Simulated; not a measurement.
# WSe: what the fields show

```
W Se
1.0
     3.74996    0.00000    0.00000
     0.00000    3.74996    0.00000
     0.00000    0.00000    3.74996
W Se
1 1
Direct
  0.00000 0.00000 0.00000
  0.50000 0.50000 0.50000
```

Space group Pm-3m; started from the CsCl (B2) prototype, which need not be the ambient phase; computed pressure about −8 GPa in this cell; Hubbard U of 6.2 eV on W d only; spin-polarised.

Method: DFT PBE+U, scalar-relativistic, plane waves, PAW.

In a PAW calculation such maps are meaningful between the atoms, not at the nuclei.

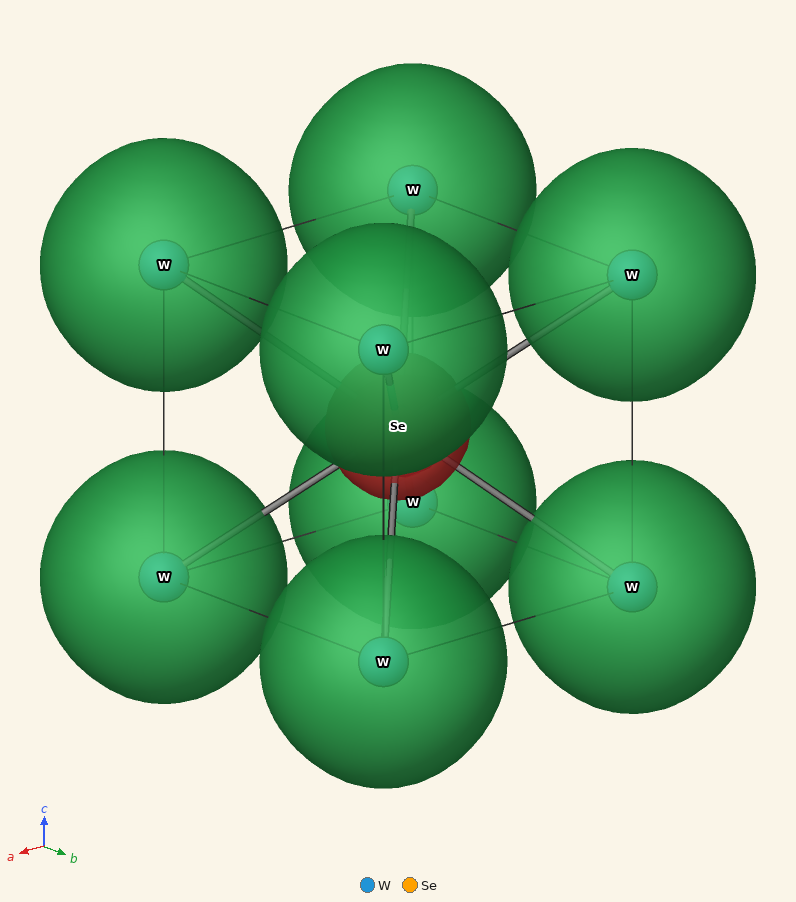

Figure 1. Isosurfaces of the magnetisation density (up minus down) at +0.1 (green) and −0.1 e/Å³ (red), seen at an oblique angle. Sticks mark near contacts.

### Where is the spin, and how is it ordered?

The largest spin moments sit on W: +3.8 μB in one cell of 2 atoms, with smaller moments on other sites: Se (up to −0.61 μB): parallel moments on the main sites in this solution. The cell of the calculation (2 atoms) carries 4.0 μB of net spin moment.

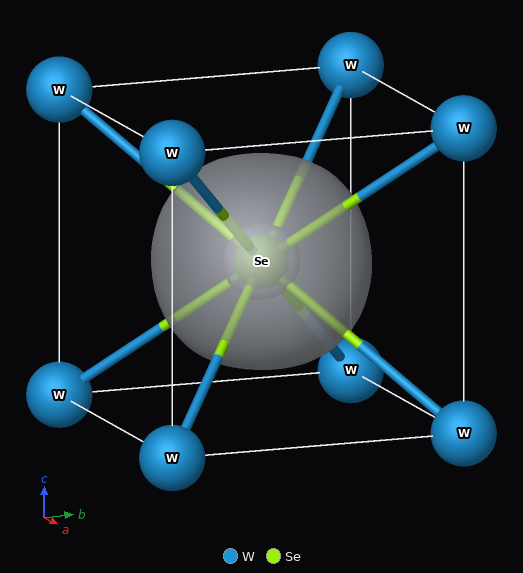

Figure 2. Isosurface of the electron localisation function at 0.55 (grey), seen slightly off an axis. Core shells and regions of very low density are left out. Sticks mark near contacts.

### Identify the bonds, lone pairs and shells in this picture.

The ELF exceeds this value in one region wrapped around Se (its valence shell), counted in one cell of 2 atoms. Regions shared between cells count once. Along the contacts the grid gives the following. W–Se (3.25 Å): the ELF is about 0.30 at the midpoint.

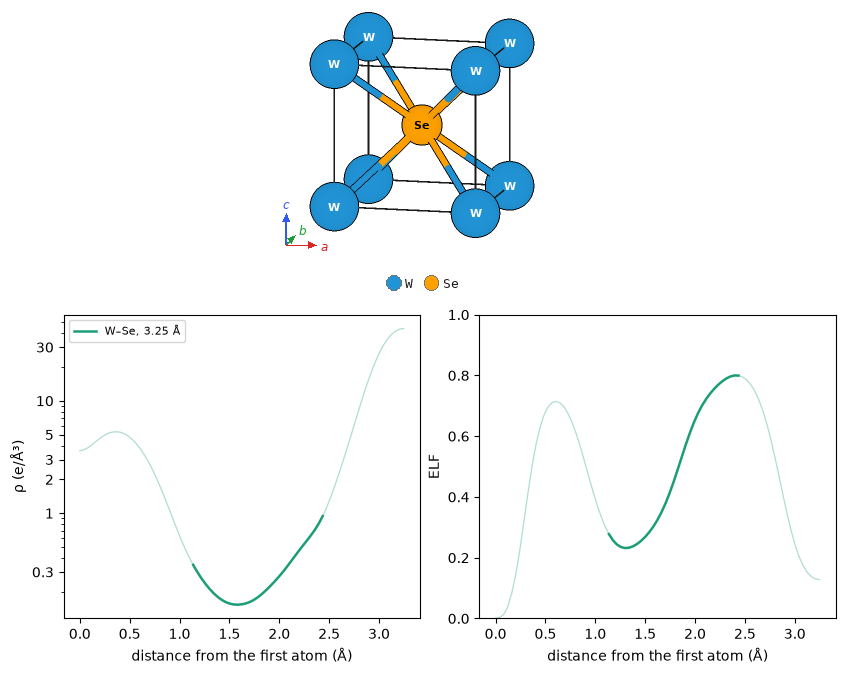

Figure 3. Valence electron density and ELF along straight lines between neighbouring atoms. Thin, pale parts lie inside the atomic spheres. The structure is drawn too.

### What can be read from the curves?

W–Se (3.25 Å): ρ at the midpoint is about 0.15 e/Å³; the ELF is about 0.30 at the midpoint.

### Does the calculation make it a metal, or give it a gap?

It has no gap at the Fermi level in this calculation; for some compounds with open d or f shells that is a failure of the functional, or of the magnetic order tried, and not a property.

Time and hardware: a run of the PBE+U single point behind this (2 atoms in its input) took 16 s on one thread of Intel Xeon at 2.7 GHz, with a peak memory of 0.51 GiB. Launch command: `dft run input.yaml --threads 1 --pin off --max-ram 2560MiB --backend cpu --events-out ev --progress --plain --runs-dir out`. The host was shared, so the time is rough. The program was a development build.
